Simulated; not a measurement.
**The perfect (4,1) C nanotube**

Wanted: the relaxed geometry and the bands of the (4,1) C nanotube.

Method: DFT PBE, plane waves, PAW; relaxation of a wire's period, in the first sound run; inputs show where later runs differ.

### Step 1. Starting point

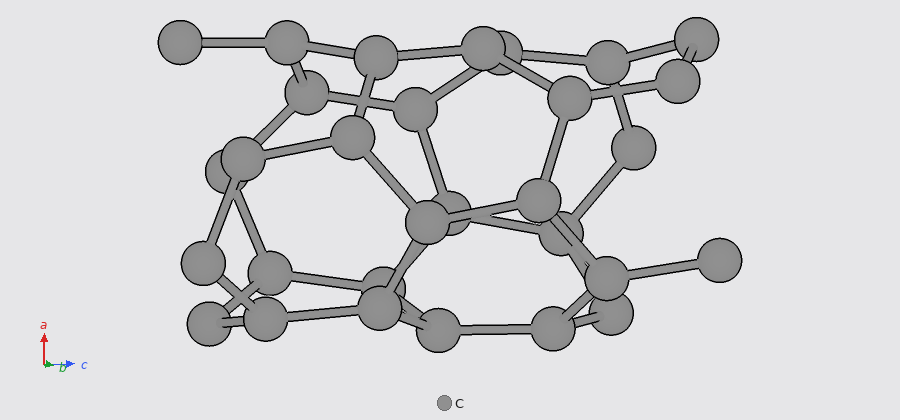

Start, viewed from the side, with the c axis across the page; carbon grey. Some periodic images of atoms are drawn too.

The cell holds 28 atoms: 28 C. Cell: a = 10.388 Å, b = 10.378 Å, c = 6.507 Å, α = 90.0°, β = 90.0°, γ = 90.0°. Vacuum lies along a and b. The structure's axis is c.

### Step 2. The relaxed wire

Band widths follow the bond lengths, so the wire is relaxed first. The atoms and the third cell vector are free; the box across stays fixed as vacuum. A Fermi-Dirac smearing is set since the result may be a metal. The pressure printed is a third of the stress's trace over the whole box, vacuum included; only the stress along the axis is relaxed.

input.yaml

```yaml
crystal:
  lattice:
    - [10.388, 0.0, 0.0]
    - [0.0, 10.378, 0.0]
    - [0.0, 0.0, 6.5072574868]
  atoms:
    - { symbol: C, position: [0.41364168, 0.64967209, 0.0] }
    - { symbol: C, position: [0.672664525, 0.499981081, 0.0] }
    - { symbol: C, position: [0.334972504, 0.449033153, 0.071428571] }
    - { symbol: C, position: [0.538407965, 0.668495702, 0.071428571] }
    - { symbol: C, position: [0.344401615, 0.574977143, 0.142857143] }
    - { symbol: C, position: [0.512887162, 0.327616111, 0.142857143] }
    - { symbol: C, position: [0.392317227, 0.364842847, 0.214285714] }
    - { symbol: C, position: [0.670735811, 0.47421938, 0.214285714] }
    - { symbol: C, position: [0.563070409, 0.660881015, 0.285714286] }
    - { symbol: C, position: [0.60764803, 0.364842847, 0.285714286] }
    - { symbol: C, position: [0.35730615, 0.597349989, 0.357142857] }
    - { symbol: C, position: [0.655563641, 0.574977143, 0.357142857] }
    - { symbol: C, position: [0.373397841, 0.382414387, 0.428571429] }
    - { symbol: C, position: [0.461557291, 0.668495702, 0.428571429] }
    - { symbol: C, position: [0.327300732, 0.499981081, 0.5] }
    - { symbol: C, position: [0.586323576, 0.350290072, 0.5] }
    - { symbol: C, position: [0.461557291, 0.33146646, 0.571428571] }
    - { symbol: C, position: [0.664992753, 0.550929008, 0.571428571] }
    - { symbol: C, position: [0.487078094, 0.672346051, 0.642857143] }
    - { symbol: C, position: [0.655563641, 0.424985019, 0.642857143] }
    - { symbol: C, position: [0.329229446, 0.525742782, 0.714285714] }
    - { symbol: C, position: [0.60764803, 0.635119315, 0.714285714] }
    - { symbol: C, position: [0.392317227, 0.635119315, 0.785714286] }
    - { symbol: C, position: [0.436894847, 0.339081146, 0.785714286] }
    - { symbol: C, position: [0.344401615, 0.424985019, 0.857142857] }
    - { symbol: C, position: [0.642659107, 0.402612173, 0.857142857] }
    - { symbol: C, position: [0.538407965, 0.33146646, 0.928571429] }
    - { symbol: C, position: [0.626567416, 0.617547775, 0.928571429] }
kpoints:
  mp_grid: { grid: [1, 1, 13] }
scf:
  occupations: { method: fermi_dirac, width: 0.05 }
hamiltonian:
  xc: pbe
relax:
  cell: { fix: [a, b, alpha, beta, gamma] }
  max_steps: 60
```

Command:

```bash
$ dft run input.yaml --threads 8 --pin off --max-ram 16384MiB --backend cpu --events-out ev --progress --plain --runs-dir out
```

Numbers of over 12 decimals in the logs are rounded to 6 here.

Output:

```text
Engine: dft, aarch64-unknown-linux-gnu
Pseudopotentials: kind: paw
Pseudopotential: C, paw, valence charge 4, recommended cutoff 420 eV (normal), C.paw
Functional definition: PBE
  parameter kappa = 0.804
  parameter beta = 0.066725
  exchange = pbe_x(kappa = kappa, mu = beta*pi^2/3)
  correlation = pbe_c(beta = beta)
Crystal: 28 atoms, lattice volume = 701.526 Å³
Basis set: ecut = 420 eV, 13761 PW (Γ), exchange–correlation on 144×144×90 points (8 copies of the dense FFT grid, shifted against one another)
Bands: 84, of which v1, the nominal top of the filled ones, is band 56 counted from 1 (55 counted from 0)
Symmetry: 2 space group operations
Space group: P21 (ITA 4), of the structure as read, at distance tolerance 8.9e-5 Å
k-points: 7 of 13 (time reversal used)
Non-local potential: C, projectors of the file, l = 0: 2, l = 1: 2, l = 2: 1
PAW form: soft (Blöchl's): semilocal exchange-correlation on the pseudo side does not see the compensation charge
PAW one-centre angular grid: C, 110 points (default); XC on 64 Gauss nodes
Initial density: superposition of atomic densities (neutral atoms: chi_scale 0, normalization atom), corrected by the library's trained network
Initial wavefunctions: pseudopotential atomic-orbital guess
Functional: x = pbe(κ = 0.804, μ = 0.219515), c = pbe(β = 0.066725)
SCF iter   1: F=—  HF=-7007.828161 eV  |F-HF|=—  |Δ(HF+E_count)|=         —  Δρ=6.77e-3  dr2=1.71e-1  ethr=1.77e-3  ⟨swp⟩=12.4  Hψ=3886  notcnv=0  defer=82
preconditioner: auto → LDOS  [metal: Δε(μ)=0.085 eV  Ē_g=14.029 eV  σ=0.050 eV  W_gap=0.40  n_scr=88 (ndim 8)  ℏωp=14.8 eV  f_vac=0.627  D(μ)=3.50/eV (n_scr^D=8)  β→1.0]
SCF iter   2: F=—  HF=-7007.848688 eV  |F-HF|=—  |Δ(HF+E_count)|=   2.05e-2  Δρ=1.70e-3  dr2=2.65e-2  ethr=1.52e-4  ⟨swp⟩=2.7  Hψ=1152  notcnv=0  defer=133
SCF iter   3: F=—  HF=-7007.843088 eV  |F-HF|=—  |Δ(HF+E_count)|=   5.60e-3  Δρ=5.69e-4  dr2=6.06e-3  ethr=2.36e-5  ⟨swp⟩=2.4  Hψ=979  notcnv=0  defer=133
SCF iter   4: F=—  HF=-7007.841482 eV  |F-HF|=—  |Δ(HF+E_count)|=   1.61e-3  Δρ=1.04e-4  dr2=7.57e-5  ethr=5.41e-6  ⟨swp⟩=2.0  Hψ=754  notcnv=0  defer=133
SCF iter   5: F=—  HF=-7007.841668 eV  |F-HF|=—  |Δ(HF+E_count)|=   1.87e-4  Δρ=2.55e-5  dr2=6.74e-6  ethr=6.76e-8  ⟨swp⟩=2.0  Hψ=889  notcnv=0  defer=133
SCF iter   6: F=-7007.841671 eV  HF=-7007.841671 eV  |F-HF|=9.74e-8  |Δ(HF+E_count)|=   2.51e-6  Δρ=3.45e-6  dr2=5.61e-8  ethr=8.93e-11  ⟨swp⟩=4.0  Hψ=2515  notcnv=0
SCF 1 converged in 6 iterations: F = -7007.841671 eV  dr2 = 5.61e-8
  greatest PAW one-centre occupation: 0.681 electrons in one spin orbital (limit 2), on the C atom at site 14 (counted from 0), in its partial waves of l = 0
relax step   1: F+E_penalty+E_count = -7007.84167107 eV  Δ(F+E_penalty+E_count) = +0.000e0 eV  max|allowed force component| = 1.569e0 eV/Å  Δτ_max = 0.0000 Å  P = +6.932 GPa  Ω = 701.526 Å³  fix = [a, b, alpha, beta, gamma]  reactions: a +8.985, b +8.985 GPa; gamma +0.000 GPa/rad  (6 SCF iters, dr2 threshold 1.00e-7 eV, accepted)
Crystal: 28 atoms, lattice volume = 700.338 Å³
Basis set: ecut = 420 eV, 13753 PW (Γ), exchange–correlation on 144×144×90 points (8 copies of the dense FFT grid, shifted against one another)
Initial density: handed on by an earlier stage of this run
Initial wavefunctions: those handed on with the density
iter 1 solved again at ethr=1.11e-3 eV; its pass at ethr=3.10e-3 eV (dr2=1.24e0 eV) is discarded
SCF iter   1: F=—  HF=-7009.844862 eV  |F-HF|=—  |Δ(HF+E_count)|=         —  Δρ=1.36e-2  dr2=1.18e0  ethr=1.11e-3  ⟨swp⟩=3.9  Hψ=2621  notcnv=0
preconditioner: auto → LDOS  [metal: Δε(μ)=0.175 eV  Ē_g=13.543 eV  σ=0.050 eV  W_gap=0.47  n_scr=88 (ndim 8)  ℏωp=14.8 eV  f_vac=0.612  D(μ)=4.25/eV (n_scr^D=10)  β→1.0]
SCF iter   2: F=—  HF=-7009.820123 eV  |F-HF|=—  |Δ(HF+E_count)|=   2.47e-2  Δρ=8.10e-3  dr2=1.06e0  ethr=1.06e-3  ⟨swp⟩=5.3  Hψ=1661  notcnv=0  defer=10
SCF iter   3: F=—  HF=-7009.501419 eV  |F-HF|=—  |Δ(HF+E_count)|=   3.19e-1  Δρ=8.60e-4  dr2=2.18e-3  ethr=9.44e-4  ⟨swp⟩=2.7  Hψ=1013  notcnv=0  defer=104
SCF iter   4: F=—  HF=-7009.501549 eV  |F-HF|=—  |Δ(HF+E_count)|=   1.30e-4  Δρ=1.11e-4  dr2=4.98e-5  ethr=1.94e-6  ⟨swp⟩=2.9  Hψ=992  notcnv=0  defer=123
SCF iter   5: F=-7009.501590 eV  HF=-7009.501588 eV  |F-HF|=1.86e-6  |Δ(HF+E_count)|=   3.94e-5  Δρ=1.86e-5  dr2=1.42e-6  ethr=2.50e-9  ⟨swp⟩=5.1  Hψ=2171  notcnv=0
SCF 2 converged in 5 iterations: F = -7009.501590 eV  dr2 = 1.42e-6
  greatest PAW one-centre occupation: 0.671 electrons in one spin orbital (limit 2), on the C atom at site 14 (counted from 0), in its partial waves of l = 0
relax step   2: F+E_penalty+E_count = -7009.50159026 eV  Δ(F+E_penalty+E_count) = -1.660e0 eV  max|allowed force component| = 8.832e-1 eV/Å  Δτ_max = 0.0570 Å  P = +2.427 GPa  Ω = 700.338 Å³  energy of the carried Pulay correction = +1.398e-3 eV  fix = [a, b, alpha, beta, gamma]  reactions: a +3.225, b +3.226 GPa; gamma +0.000 GPa/rad  (5 SCF iters, dr2 threshold 2.80e-6 eV, accepted)
Crystal: 28 atoms, lattice volume = 700.767 Å³
iter 1 solved again at ethr=2.90e-4 eV; its pass at ethr=3.10e-3 eV (dr2=3.25e-1 eV) is discarded
SCF iter   1: F=—  HF=-7009.916379 eV  |F-HF|=—  |Δ(HF+E_count)|=         —  Δρ=6.98e-3  dr2=3.16e-1  ethr=2.90e-4  ⟨swp⟩=5.1  Hψ=2609  notcnv=0  defer=2
preconditioner: auto → LDOS  [insulator: Δε(μ)=0.134 eV  Ē_g=13.473 eV  σ=0.050 eV  W_gap=0.58  n_scr=88 (ndim 8)  ℏωp=14.8 eV  f_vac=0.608  D(μ)=3.11/eV (n_scr^D=8)  ε∞_Penn≈2.2  β→1.0]
SCF iter   2: F=—  HF=-7009.923508 eV  |F-HF|=—  |Δ(HF+E_count)|=   7.13e-3  Δρ=4.34e-3  dr2=3.36e-1  ethr=2.82e-4  ⟨swp⟩=5.4  Hψ=1667  notcnv=0  defer=20
SCF iter   3: F=—  HF=-7009.820966 eV  |F-HF|=—  |Δ(HF+E_count)|=   1.03e-1  Δρ=4.90e-4  dr2=9.68e-4  ethr=2.82e-4  ⟨swp⟩=3.4  Hψ=1142  notcnv=0  defer=40
SCF iter   4: F=—  HF=-7009.820922 eV  |F-HF|=—  |Δ(HF+E_count)|=   4.41e-5  Δρ=7.37e-5  dr2=2.15e-5  ethr=8.64e-7  ⟨swp⟩=2.3  Hψ=1078  notcnv=0  defer=48
SCF iter   5: F=-7009.820932 eV  HF=-7009.820932 eV  |F-HF|=7.39e-7  |Δ(HF+E_count)|=   9.50e-6  Δρ=1.24e-5  dr2=5.66e-7  ethr=2.50e-9  ⟨swp⟩=5.0  Hψ=2106  notcnv=0
SCF 3 converged in 5 iterations: F = -7009.820932 eV  dr2 = 5.66e-7
  greatest PAW one-centre occupation: 0.667 electrons in one spin orbital (limit 2), on the C atom at site 14 (counted from 0), in its partial waves of l = 0
relax step   3: F+E_penalty+E_count = -7009.82093231 eV  Δ(F+E_penalty+E_count) = -3.193e-1 eV  max|allowed force component| = 3.197e-1 eV/Å  Δτ_max = 0.0284 Å  P = +0.260 GPa  Ω = 700.767 Å³  energy of the carried Pulay correction = +8.925e-4 eV  fix = [a, b, alpha, beta, gamma]  reactions: a +0.453, b +0.453 GPa; gamma -0.000 GPa/rad  (5 SCF iters, dr2 threshold 2.80e-6 eV, accepted)
[...]
relax step   4: F+E_penalty+E_count = -7009.84309534 eV  Δ(F+E_penalty+E_count) = -2.216e-2 eV  max|allowed force component| = 6.009e-2 eV/Å  Δτ_max = 0.0056 Å  P = +0.041 GPa  Ω = 700.994 Å³  energy of the carried Pulay correction = +6.251e-4 eV  fix = [a, b, alpha, beta, gamma]  reactions: a +0.039, b +0.040 GPa; gamma +0.000 GPa/rad  (5 SCF iters, dr2 threshold 2.80e-6 eV, accepted)
[...]
relax step   5: F+E_penalty+E_count = -7009.84401183 eV  Δ(F+E_penalty+E_count) = -9.165e-4 eV  max|allowed force component| = 2.262e-3 eV/Å  Δτ_max = 0.0013 Å  P = -0.012 GPa  Ω = 700.833 Å³  energy of the carried Pulay correction = +8.147e-4 eV  fix = [a, b, alpha, beta, gamma]  reactions: a -0.026, b -0.026 GPa; gamma +0.000 GPa/rad  (4 SCF iters, dr2 threshold 2.26e-7 eV, accepted)
Initial wavefunctions: pseudopotential atomic-orbital guess (no wavefunctions were taken with the density)
iter 1 solved again at ethr=4.86e-7 eV; its pass at ethr=3.10e-3 eV (dr2=5.44e-4 eV) is discarded
SCF iter   1: F=—  HF=-7009.842835 eV  |F-HF|=—  |Δ(HF+E_count)|=         —  Δρ=6.00e-6  dr2=4.82e-8  ethr=4.86e-7  ⟨swp⟩=14.3  Hψ=7128  notcnv=0  defer=12
eigensolver tolerance schedule: the retry pair's looser diagonalisation over-reported the residual by 11284.97 of it (diagonalisation noise at an unbounded share of the residual, at the tolerance the schedule requests for it); recorded, not acted on — ethr = c·dr2/N_el stays at c = 1.0e-1
preconditioner: auto → LDOS  [insulator: Δε(μ)=0.177 eV  Ē_g=13.534 eV  σ=0.050 eV  W_gap=0.71  n_scr=88 (ndim 8)  ℏωp=14.8 eV  f_vac=0.608  D(μ)=2.53/eV (n_scr^D=4)  ε∞_Penn≈2.2  β→1.0]
SCF iter   2: F=—  HF=-7009.843071 eV  |F-HF|=—  |Δ(HF+E_count)|=   2.36e-4  Δρ=1.54e-6  dr2=6.65e-9  ethr=4.31e-11  ⟨swp⟩=4.4  Hψ=1783  notcnv=0  defer=8
SCF iter   3: F=—  HF=-7009.843071 eV  |F-HF|=—  |Δ(HF+E_count)|=   2.69e-9  Δρ=2.88e-7  dr2=6.43e-10  ethr=5.94e-12  ⟨swp⟩=2.0  Hψ=839  notcnv=0  defer=8
SCF iter   4: F=—  HF=-7009.843071 eV  |F-HF|=—  |Δ(HF+E_count)|=  1.43e-10  Δρ=1.24e-7  dr2=2.89e-10  ethr=1.00e-12  ⟨swp⟩=5.0  Hψ=2037  notcnv=0
SCF iter   5: F=-7009.843071 eV  HF=-7009.843071 eV  |F-HF|=2.55e-11  |Δ(HF+E_count)|=  7.73e-11  Δρ=4.49e-8  dr2=2.01e-11  ethr=1.00e-12  ⟨swp⟩=4.0  Hψ=1672  notcnv=0
SCF 6 converged in 5 iterations: F = -7009.843071 eV  dr2 = 2.01e-11
relax step   6: F+E_penalty+E_count = -7009.84307118 eV  Δ(F+E_penalty+E_count) = +9.406e-4 eV  max|allowed force component| = 2.307e-3 eV/Å  Δτ_max = 0.0000 Å  P = -0.008 GPa  Ω = 700.833 Å³  fix = [a, b, alpha, beta, gamma]  reactions: a -0.015, b -0.016 GPa; gamma +0.001 GPa/rad  stress off target by 7.73e-3 GPa on what of the cell is left free  SCF on the basis re-selected at this cell (its energy is not comparable with the rows above)  (5 SCF iters)
basis re-selected at this cell: Δ(F+E_penalty+E_count) = +9.406e-4 eV, ΔP = +0.004 GPa vs the last step (what re-selecting the basis moved, of the pressure what is left beyond the Pulay correction that the steps carried, after the strain that the cell walked since its last selection, with what the two solves' SCF thresholds leave and, on support functions, any second-order correction that the steps lacked; it is no m [...]
SCF converged after 5 iterations
Free energy (F): -7009.843071 eV
Harris-Foulkes:  -7009.843071 eV  (|F-HF|=2.55e-11)
Internal energy: -7009.818897 eV  (E = F + TS)
E sigma→0 (E₀):  -7009.830984 eV
Entropy (-TS):   -0.024175 eV (-0.863 meV/atom)
Fermi energy:    -0.787555 eV
--- Per-component energies (eV) ---
  E_band       = -1067.250314
  E_kinetic    = 2529.716201
  E_local      = -22890.271213  (includes V_loc(G=0)·N_el)
  E_nonlocal   = 761.439335
  E_hartree    = 10186.674239
  E_xc         = -1336.528700
  E_vxc        = -1654.359113  (∫ρ·V_xc dr)
  E_paw        = -2778.934278  (= ΣΔE_a)
  E_vpaw       = -187.123786  (= ΣTr[D̂ρ^β])
  E_aug_tail   = 0.000203  (compensation charges beyond the density's cutoff)
  E_ewald      = 6518.085315
  E_smearing   = -0.024175  (= −TS)
  E_closure    = -0.000000  (closes the sum)
  Σ components = -7009.843071   (vs F -7009.843071, Δ=0.00e0)
--- Forces (eV/Å), atoms counted from 1 ---
  atom   1  C     -0.00028376    -0.00075499    -0.00228895
  atom   2  C     -0.00053569    -0.00013409     0.00199066
  atom   3  C      0.00054949     0.00010145    -0.00214546
  atom   4  C      0.00023449    -0.00042157     0.00217483
  atom   5  C      0.00049168     0.00004899     0.00211344
  atom   6  C      0.00003763     0.00049562    -0.00196816
  atom   7  C      0.00014910     0.00040493     0.00221270
  atom   8  C     -0.00052666     0.00002841    -0.00190200
  atom   9  C     -0.00002750    -0.00047487    -0.00197865
  atom  10  C     -0.00026362     0.00044667     0.00223246
  atom  11  C      0.00029544    -0.00037588    -0.00230716
  atom  12  C     -0.00055023    -0.00031568     0.00202922
  atom  13  C      0.00042675     0.00021608    -0.00219547
  atom  14  C      0.00015976    -0.00049730     0.00203277
  atom  15  C      0.00053569     0.00013409     0.00199066
  atom  16  C      0.00028376     0.00075499    -0.00228895
  atom  17  C     -0.00023449     0.00042157     0.00217483
  atom  18  C     -0.00054949    -0.00010145    -0.00214546
  atom  19  C     -0.00003763    -0.00049562    -0.00196816
  atom  20  C     -0.00049168    -0.00004899     0.00211344
  atom  21  C      0.00052666    -0.00002841    -0.00190200
  atom  22  C     -0.00014910    -0.00040493     0.00221270
  atom  23  C      0.00026362    -0.00044667     0.00223246
  atom  24  C      0.00002750     0.00047487    -0.00197865
  atom  25  C      0.00055023     0.00031568     0.00202922
  atom  26  C     -0.00029544     0.00037588    -0.00230716
  atom  27  C     -0.00015976     0.00049730     0.00203277
  atom  28  C     -0.00042675    -0.00021608    -0.00219547
  max |Σ_I F_I| component: 4.76e-7 eV/Å
--- Stress (GPa, compression-positive) ---
       -0.015331      -0.000627       0.000000
       -0.000627      -0.015528       0.000000
        0.000000       0.000000       0.007727
  P = ⅓ Tr σ = -0.0077 GPa (-0.077 kbar)
--- Relaxed structure (5 steps of the walk, 5 accepted, 1 SCFs on fresh bases) ---
  F+E_penalty+E_count = -7009.84307118 eV   max|allowed force component| = 2.307e-3 eV/Å   (the final SCF, on the basis selected at the relaxed cell)
  cell:  # Å, volume = 700.8331 Å³
    - [10.388, 0, 0.0]
    - [0, 10.378, 0.0]
    - [0.0, 0.0, 6.500832]
  atoms:
    - { symbol: C, position: [0.409340, 0.657144, -0.00123896] }
    - { symbol: C, position: [0.681277, 0.499981, 0.00123243] }
    - { symbol: C, position: [0.326739, 0.446494, 0.070193] }
    - { symbol: C, position: [0.540329, 0.676905, 0.072663] }
    - { symbol: C, position: [0.336642, 0.578721, 0.144095] }
    - { symbol: C, position: [0.513525, 0.319015, 0.141624] }
    - { symbol: C, position: [0.386946, 0.358100, 0.215528] }
    - { symbol: C, position: [0.679249, 0.472923, 0.213053] }
    - { symbol: C, position: [0.566235, 0.668905, 0.284477] }
    - { symbol: C, position: [0.613025, 0.358103, 0.286957] }
    - { symbol: C, position: [0.350197, 0.602222, 0.355901] }
    - { symbol: C, position: [0.663323, 0.578729, 0.358382] }
    - { symbol: C, position: [0.367076, 0.376555, 0.427329] }
    - { symbol: C, position: [0.459634, 0.676902, 0.429805] }
    - { symbol: C, position: [0.318689, 0.499981, 0.501232] }
    - { symbol: C, position: [0.590626, 0.342818, 0.498761] }
    - { symbol: C, position: [0.459636, 0.323057, 0.572663] }
    - { symbol: C, position: [0.673226, 0.553468, 0.570193] }
    - { symbol: C, position: [0.486441, 0.680947, 0.641624] }
    - { symbol: C, position: [0.663323, 0.421241, 0.644095] }
    - { symbol: C, position: [0.320716, 0.527040, 0.713052981032] }
    - { symbol: C, position: [0.613019, 0.641862, 0.715528] }
    - { symbol: C, position: [0.386941, 0.641859, 0.786957] }
    - { symbol: C, position: [0.433730, 0.331057, 0.784477] }
    - { symbol: C, position: [0.336642, 0.421233, 0.858382] }
    - { symbol: C, position: [0.649768, 0.397740, 0.855901] }
    - { symbol: C, position: [0.540331, 0.323060, 0.929805] }
    - { symbol: C, position: [0.632889, 0.623407, 0.927329] }
```

Wall time 34 s (8 threads of Arm Neoverse V1, shared host); peak memory 1.9 GiB; 4.4 min of CPU time.

Step by step:

| step | energy less that of the first step (eV) | largest force component (eV/Å) | pressure (GPa) | volume (Å³) |
| --- | --- | --- | --- | --- |
| 1 | 0.0000 | 1.5694 | 6.93 | 701.53 |
| 2 | -1.6599 | 0.8832 | 2.43 | 700.34 |
| 3 | -1.9793 | 0.3197 | 0.26 | 700.77 |
| 4 | -2.0014 | 0.0601 | 0.04 | 700.99 |
| 5 | -2.0023 | 0.0023 | -0.01 | 700.83 |
| 6* | -2.0014 | 0.0023 | -0.01 | 700.83 |

Relaxation steps marked * repeat the geometry before them on a plane-wave basis chosen anew for their cell, so energy and pressure can jump there.

Forces are held to the 2 operations that the run works with; a distortion that breaks them can't arise in this run.

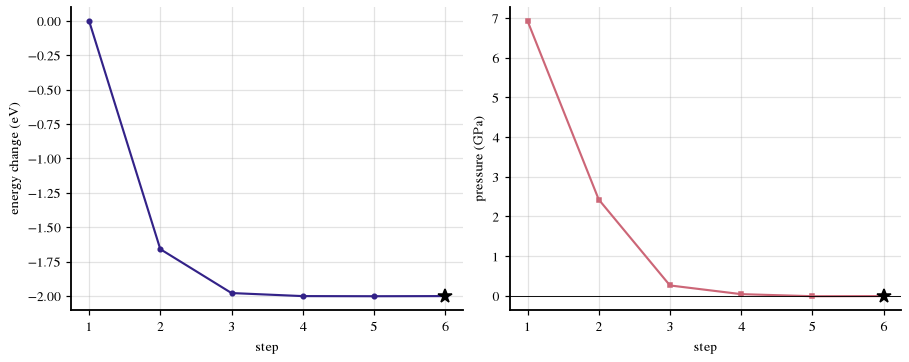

Energy and pressure along the relaxation. Stars mark steps on a basis chosen anew.

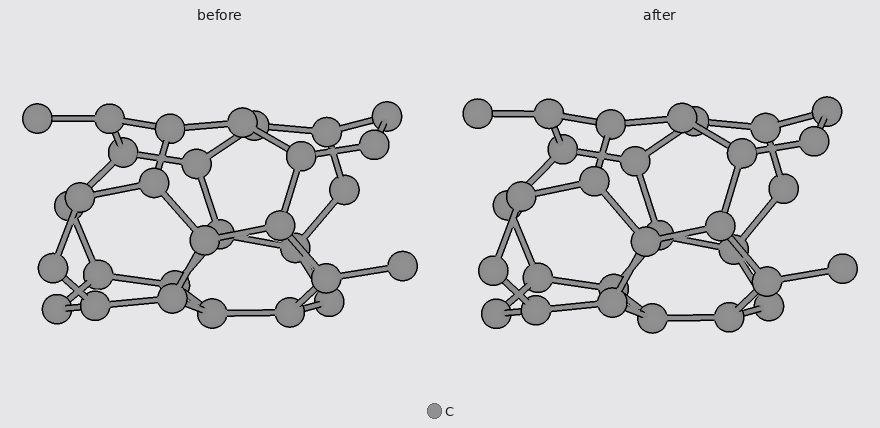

Before and after, at one scale.

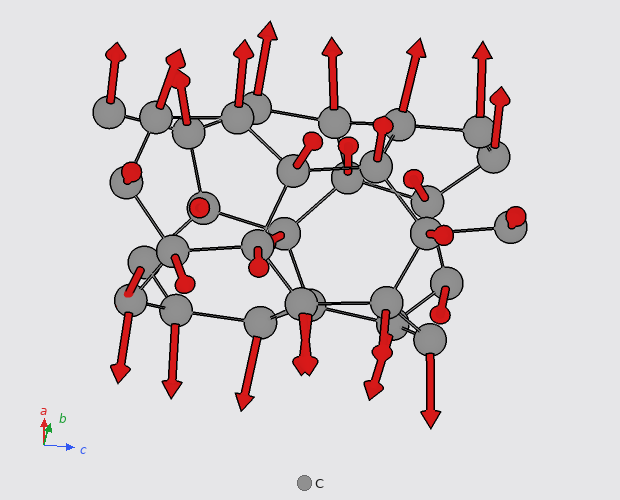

Displacements in the relaxation, exaggerated, measured against the changing cell; the longest in the cell stands for 0.09 Å. Some periodic images of atoms are drawn too.

| cell as run | before | after | change |
| --- | --- | --- | --- |
| c (Å) | 6.507 | 6.501 | -0.1 % |

The atoms that moved most (Å, along periodic axes as changes of fractional coordinates times the final cell, across vacuum about the mean position):

| atom | dx | dy | dz | length |
| --- | --- | --- | --- | --- |
| C9 | 0.033 | 0.083 | -0.008 | 0.090 |
| C24 | -0.033 | -0.083 | -0.008 | 0.090 |
| C17 | -0.020 | -0.087 | 0.008 | 0.090 |
| C4 | 0.020 | 0.087 | 0.008 | 0.090 |
| C12 | 0.081 | 0.039 | 0.008 | 0.090 |
| C25 | -0.081 | -0.039 | 0.008 | 0.090 |
| C23 | -0.056 | 0.070 | 0.008 | 0.090 |
| C10 | 0.056 | -0.070 | 0.008 | 0.090 |

This step gave:

```
energy at zero smearing    : -7009.8310 eV
cell length along the wire : 6.501 Å
```

The cell's length comes to 6.501 Å with spin left out.

[end of part 1 of 4]

[Logs are printed without paths, hosts, clocks, repeated set-up lines and the standing remarks that a program may print on its own settings, such as how far it seeks lower states.]

[Hosts, paths, dates, database ids (printed as entryN), source tags and the programs' standing remarks are cut or masked in the printed files.]
